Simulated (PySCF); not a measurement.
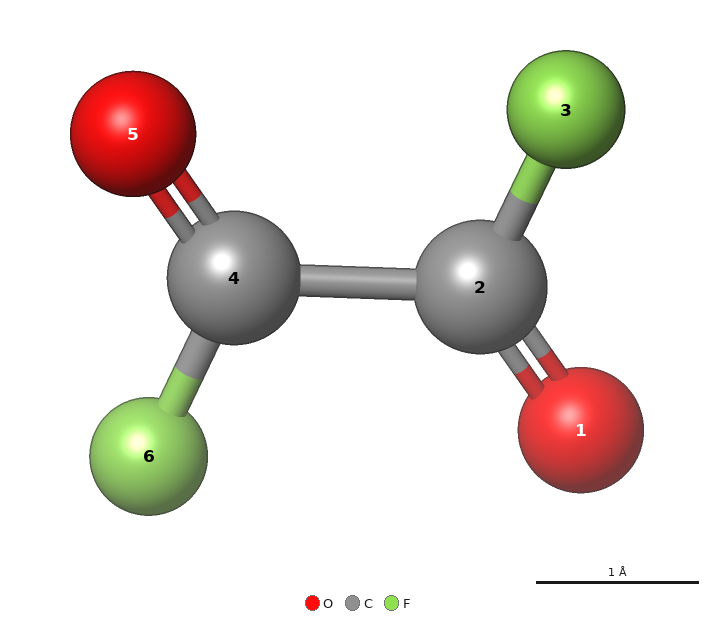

Orthographic view. Distant atoms are faded towards the background colour. Computed geometry: PBE0-D3(BJ)/def2-SVP optimisation. No frequency run is at hand to confirm it as a minimum.

Write a Z-matrix (Å, degrees) in the order of the atom numbers, with these reference atoms: 2 to 1; 3 to 2, 1; 4 to 2, 1, 3; 5 to 4, 2, 1; 6 to 4, 5, 2.

```
O  
C    1   1.178
F    2   1.316   1   124.2
C    2   1.530   1   125.8   3   179.9
O    4   1.178   2   125.9   1  -179.1
F    4   1.316   5   124.1   2  -179.9
```

The PBE0-D3(BJ)/def2-SVP geometry optimisation behind this (6 atoms in its input) took 14 s of wall time on one thread of Intel Xeon Platinum 8375C, with a peak memory of 0.36 GiB. The host was shared with other jobs, which can slow a run.
